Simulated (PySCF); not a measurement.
C3H10F3PSi2 (SMILES C[SiH2]P[SiH2]CC(F)(F)F)

Input

```
{"job": {"kind": "nmr", "xc": "PBE0", "basis": "pcSseg-1"}, "charge": 0, "multiplicity": 1}
C      3.480473     0.594808     0.076543
Si     2.360334    -0.377592    -1.105089
P      0.401213     0.714396    -1.198924
Si    -0.548825     0.088040     0.707544
C     -2.416890     0.504579     0.604688
C     -3.158629    -0.527948    -0.176300
F     -2.748585    -0.616647    -1.454876
F     -3.020875    -1.764498     0.338804
F     -4.485558    -0.302226    -0.232998
H      4.487324     0.190114     0.085161
H      3.545004     1.637263    -0.222012
H      3.100076     0.566906     1.094099
H      2.894987    -0.376798    -2.471425
H      2.230523    -1.767246    -0.645364
H     -0.224722    -0.206313    -2.012775
H     -0.023935     0.954640     1.766902
H     -0.439693    -1.309511     1.135636
H     -2.861464     0.541172     1.596719
H     -2.580561     1.466111     0.121371
```

Run with:

```sh
OMP_NUM_THREADS=1 python probes_run.py task.json out
```

Geometry: GFN2-xTB.

The calculation used PBE0/pcSseg-1, SCF density, gas phase, non-relativistic in PySCF 2.14.0.

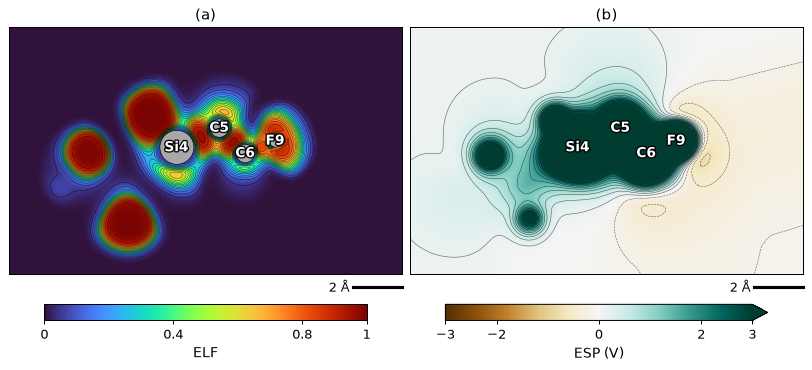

Figure 1. (a) ELF; (b) molecular electrostatic potential on the plane of atoms Si4, C5 and C6. Grey discs cover the atomic cores in the ELF map.

### What does the map show?

The plane passes through Si, C and F nuclei. C–F (1.35 Å): the ELF peaks at about 0.85 between the atoms; a shared but strongly polarised pair. C–C (1.49 Å): the ELF peaks at about 0.95 between the atoms (a covalent bond). C–Si (1.92 Å): the ELF peaks at about 0.95 between the atoms (a covalent bond). The ELF also peaks beside F9, away from the bonds: lone-pair regions. In this plane, outside the dense part of the molecule, the potential is most negative (−0.8 V) near F9.

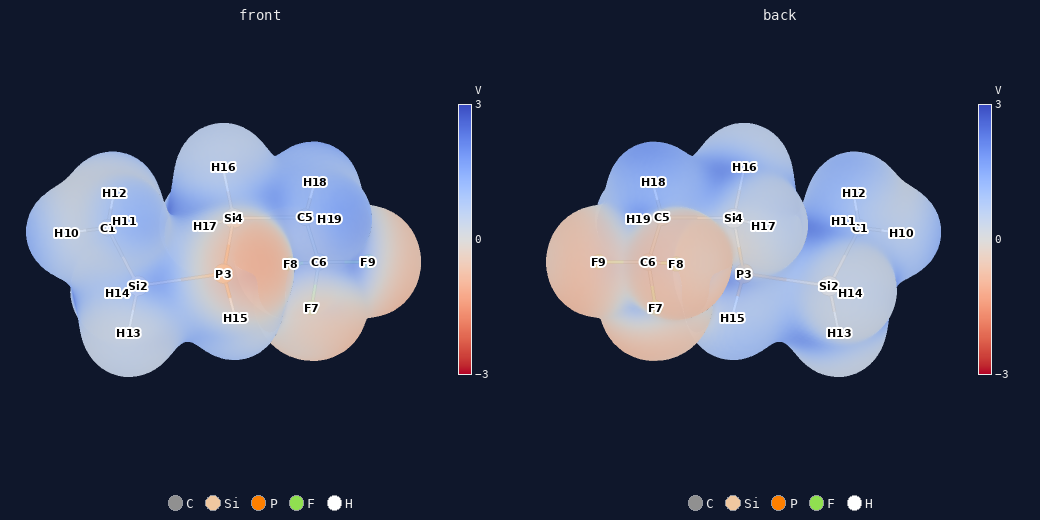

Figure 2. The molecular electrostatic potential painted on the density surface at 0.004 e/bohr³, seen from the front and from behind; red is negative and blue positive.

### Which sites attract a positive test charge, and which a negative one?

A positive charge is drawn to the negative regions and a negative charge to the positive ones. The most negative region (about −0.9 V) lies over P3, the most positive (about +2.1 V) over Si2 and Si4.

Cost: the PBE0/pcSseg-1 NMR shielding run behind this (19 atoms in its input) took 58 s of wall time on one thread of Arm Neoverse V2, with a peak memory of 1 GiB. The host was shared with other jobs.
